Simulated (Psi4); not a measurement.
Frequency calculation of SiHClO

- system: SiHClO, SMILES O[Si]Cl
- method: HF/6-31G**, RHF (Psi4 1.11)

The geometry was optimised with hf/6-31G**.

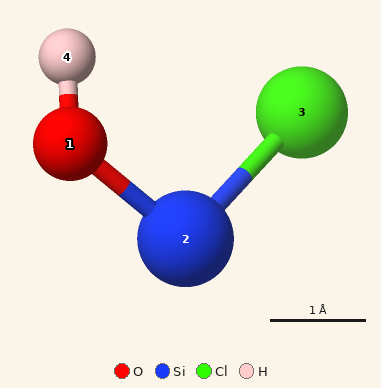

Figure 1. The structure (ball-and-stick view, seen at a tilt; atoms are numbered from 1 in the order of the input). Bond lengths as drawn: Cl–Si 2.12 Å, H–O 0.95 Å and O–Si 1.63 Å.

Input file (run_ase.py):
```python
import numpy as np
from ase.calculators.psi4 import Psi4
from ase.io import read
from ase.vibrations import Vibrations

mol = read('clhosi.xyz')
calc = Psi4(atoms=mol, method='hf', basis='6-31G**', memory='1600MB', num_threads=1, charge=0, multiplicity=1, label='psi4-calc')
mol.calc = calc

vib = Vibrations(mol, delta=0.02)
vib.run()
vib.summary()
```

File clhosi.xyz:
```
4
ClHOSi
O     -0.870279     0.481947    -0.328510
Si    -0.439317    -0.712866     0.687041
Cl     1.670818    -0.671207     0.448673
H     -0.252036     0.994693    -0.826485
```

Machine: 1 thread of Intel Xeon (Granite Rapids), 16 GiB of memory available, shared host.

Launch command:
```bash
python run_ase.py
```

Log:
```
gradient() will perform analytic gradient computation.

   => Loading Basis Set <=

    Name: 6-31G**
    Role: ORBITAL
    Keyword: BASIS

         ---------------------------------------------------------
                                   SCF
                              RHF Reference
                        1 Threads,   1525 MiB Core
         ---------------------------------------------------------

  ==> Geometry <==

    Molecular point group: c1
    Full point group: C1

    Geometry (in Angstrom), charge = 0, multiplicity = 1:

       Center              X                  Y                   Z               Mass
    ------------   -----------------  -----------------  -----------------  -----------------
         O           -1.270058796153     0.916025845780    -0.689287045756    15.994914619570
         SI          -0.839096796153    -0.278787154220     0.326263954244    27.976926534650
         CL           1.271038203847    -0.237128154220     0.087895954244    34.968852682000
         H           -0.651815796153     1.428771845780    -1.167262045756     1.007825032230

  Running in c1 symmetry.

  Rotational constants: A =      0.71883  B =      0.15213  C =      0.12556 [cm^-1]
  Rotational constants: A =  21550.00982  B =   4560.77710  C =   3764.17788 [MHz]
  Nuclear repulsion =  131.541311237577361

  Charge       = 0
  Multiplicity = 1
  Electrons    = 40
  Nalpha       = 20
  Nbeta        = 20

  ==> Algorithm <==

  SCF Algorithm Type is DF.
  DIIS enabled.
  MOM disabled.
  Fractional occupation disabled.
  Guess Type is SAD.
  Energy threshold   = 1.00e-08
  Density threshold  = 1.00e-08
  Integral threshold = 1.00e-12

  ==> Primary Basis <==

  Basis Set: 6-31G**
    Blend: 6-31G**
    Number of shells: 25
    Number of basis functions: 58
    Number of Cartesian functions: 58
    Spherical Harmonics?: false
    Max angular momentum: 2

   => Loading Basis Set <=

    Name: (6-31G** AUX)
    Role: JKFIT
    Keyword: DF_BASIS_SCF

  ==> Integral Setup <==

  DFHelper Memory: AOs need 0.011 GiB; user supplied 1.118 GiB.
  SCF_SUBTYPE=INCORE selected. In-core MEM_DF algorithm will be used.
  Using in-core AOs.

  ==> MemDFJK: Density-Fitted J/K Matrices <==

    J tasked:                   Yes
    K tasked:                   Yes
    wK tasked:                   No
    Memory [MiB]:              1144
    Algorithm:                 Core
    Schwarz Cutoff:           1E-12
    Mask sparsity (%):       1.0107
    Fitting Condition:        1E-10

   => Auxiliary Basis Set <=

  Basis Set: (6-31G** AUX)
    Blend: CC-PVDZ-JKFIT
    Number of shells: 105
    Number of basis functions: 366
    Number of Cartesian functions: 366
    Spherical Harmonics?: false
    Max angular momentum: 3

  Minimum eigenvalue in the overlap matrix is 9.4056747782E-03.
  Reciprocal condition number of the overlap matrix is 1.7069304789E-03.
    Using symmetric orthogonalization.

  ==> Pre-Iterations <==

  SCF Guess: Superposition of Atomic Densities via on-the-fly atomic UHF (no occupation information).

   -------------------------
    Irrep   Nso     Nmo
   -------------------------
     A         58      58
   -------------------------
    Total      58      58
   -------------------------

  ==> Iterations <==

                           Total Energy        Delta E     RMS |[F,P]|

   @DF-RHF iter SAD:  -823.19750118624847   -8.23198e+02   0.00000e+00
   @DF-RHF iter   1:  -823.83947549744266   -6.41974e-01   7.08881e-03 ADIIS/DIIS
   @DF-RHF iter   2:  -823.88657195321809   -4.70965e-02   4.47902e-03 ADIIS/DIIS
   @DF-RHF iter   3:  -823.91033479948010   -2.37628e-02   4.96948e-04 ADIIS/DIIS
   @DF-RHF iter   4:  -823.91087720285066   -5.42403e-04   1.26383e-04 ADIIS/DIIS
   @DF-RHF iter   5:  -823.91092301909566   -4.58162e-05   2.98475e-05 DIIS
   @DF-RHF iter   6:  -823.91092753529688   -4.51620e-06   9.87750e-06 DIIS
   @DF-RHF iter   7:  -823.91092818473442   -6.49438e-07   2.35022e-06 DIIS
   @DF-RHF iter   8:  -823.91092822594112   -4.12067e-08   3.97521e-07 DIIS
   @DF-RHF iter   9:  -823.91092822691985   -9.78730e-10   7.61610e-08 DIIS
   @DF-RHF iter  10:  -823.91092822694850   -2.86491e-11   2.05875e-08 DIIS
   @DF-RHF iter  11:  -823.91092822695032   -1.81899e-12   5.97922e-09 DIIS
  Energy and wave function converged.

  ==> Post-Iterations <==

    Orbital Energies [Eh]
    ---------------------

    Doubly Occupied:

       1A   -104.808016     2A    -68.848715     3A    -20.601770
       4A    -10.544515     5A     -8.012998     6A     -8.011058
       7A     -8.010770     8A     -6.197875     9A     -4.299899
      10A     -4.299398    11A     -4.297816    12A     -1.384649
      13A     -1.087609    14A     -0.783146    15A     -0.635781
      16A     -0.561217    17A     -0.549099    18A     -0.467183
      19A     -0.464023    20A     -0.374562

    Virtual:

      21A      0.041754    22A      0.127825    23A      0.163284
      24A      0.254130    25A      0.305012    26A      0.377299
      27A      0.385315    28A      0.513653    29A      0.583933
      30A      0.646728    31A      0.656777    32A      0.747332
      33A      0.772570    34A      0.777161    35A      0.814178
      36A      0.882676    37A      1.046660    38A      1.114815
      39A      1.154729    40A      1.155768    41A      1.205392
      42A      1.217127    43A      1.232934    44A      1.311371
      45A      1.364425    46A      1.500619    47A      1.528316
      48A      1.856347    49A      2.022977    50A      2.197680
      51A      2.693519    52A      2.763943    53A      2.961869
      54A      3.079000    55A      3.224706    56A      3.775879
      57A      4.164965    58A      4.695620

    Final Occupation by Irrep:
              A
    DOCC [    20 ]
    NA   [    20 ]
    NB   [    20 ]

  @DF-RHF Final Energy:  -823.91092822695032

   => Energetics <=

    Nuclear Repulsion Energy =            131.5413112375773608
    One-Electron Energy =               -1402.4242827207335722
    Two-Electron Energy =                 446.9720432562060637
    Total Energy =                       -823.9109282269503183

Computation Completed

Properties will be evaluated at   0.000000,   0.000000,   0.000000 [a0]

Properties computed using the SCF density matrix

 Multipole Moments:

 ------------------------------------------------------------------------------------
     Multipole            Electronic (a.u.)      Nuclear  (a.u.)        Total (a.u.)
 ------------------------------------------------------------------------------------

 L = 1.  Multiply by 2.5417464519 to convert [e a0] to [Debye]
 Dipole X            :          1.4684995           -1.7990039           -0.3305044
 Dipole Y            :         -1.2159124            1.5548285            0.3389161
 Dipole Z            :          0.9321297           -1.1709345           -0.2388048
 Magnitude           :                                                    0.5302122

 ------------------------------------------------------------------------------------

	total time  =          1 seconds =       0.02 minutes

         ------------------------------------------------------------
                                   SCF GRAD
         ------------------------------------------------------------

  ==> Geometry <==

    Molecular point group: c1
    Full point group: C1

    Geometry (in Angstrom), charge = 0, multiplicity = 1:

       Center              X                  Y                   Z               Mass
    ------------   -----------------  -----------------  -----------------  -----------------
         O           -1.270058796153     0.916025845780    -0.689287045756    15.994914619570
         SI          -0.839096796153    -0.278787154220     0.326263954244    27.976926534650
         CL           1.271038203847    -0.237128154220     0.087895954244    34.968852682000
         H           -0.651815796153     1.428771845780    -1.167262045756     1.007825032230

  Nuclear repulsion =  131.541311237577361

  ==> Basis Set <==

  Basis Set: 6-31G**
    Blend: 6-31G**
    Number of shells: 25
    Number of basis functions: 58
    Number of Cartesian functions: 58
    Spherical Harmonics?: false
    Max angular momentum: 2

  ==> DFJKGrad: Density-Fitted SCF Gradients <==

    Gradient:                    1
    J tasked:                  Yes
    K tasked:                  Yes
    wK tasked:                  No
    Integrals threads:           1
    Memory [MiB]:             1144
    Schwarz Cutoff:          1E-12
    Fitting Condition:       1E-10

   => Auxiliary Basis Set <=

  Basis Set: (6-31G** AUX)
    Blend: CC-PVDZ-JKFIT
    Number of shells: 105
    Number of basis functions: 366
    Number of Cartesian functions: 366
    Spherical Harmonics?: false
    Max angular momentum: 3

  -Total Gradient:
     Atom            X                  Y                   Z
    ------   -----------------  -----------------  -----------------
       1        0.007816435378     0.006772917043    -0.007193959933
       2        0.000610191733     0.000688498701    -0.000145035223
       3       -0.000342738757    -0.000084585745    -0.000133910149
       4       -0.008083888355    -0.007376829999     0.007472905305

	total time  =          0 seconds =       0.00 minutes
```

Standard output:
```
---------------------
  #    meV     cm^-1
---------------------
  0    3.4i     27.5i
  1    1.8i     14.3i
  2    1.5i     11.9i
  3    0.0       0.0
  4    0.0       0.1
  5    0.0       0.1
  6   35.9     289.2
  7   60.4     486.8
  8   66.2     533.6
  9  105.7     852.7
 10  120.3     970.0
 11  517.9    4177.5
---------------------
Zero-point energy: 0.453 eV
```

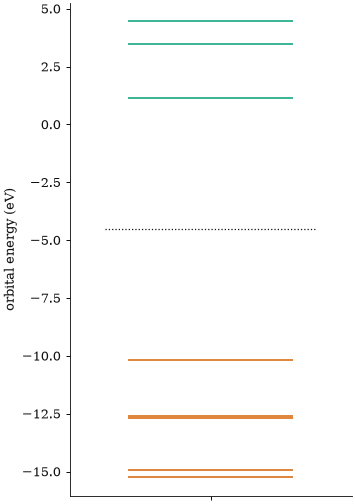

Figure 2. Orbital energies near the frontier; the dotted line parts filled from empty levels, and levels within 0.02 eV of each other stand side by side. Highest filled −10.19 eV, lowest empty 1.14 eV, 11.33 eV apart.

Key numbers:

```tsv
quantity	value
outcome	converged
total energy	−823.911077 hartree
basis functions	58
HOMO	−10.19 eV
LUMO	1.14 eV
dipole moment	1.37 D
wall time	11 s
peak memory	0.26 GiB
```
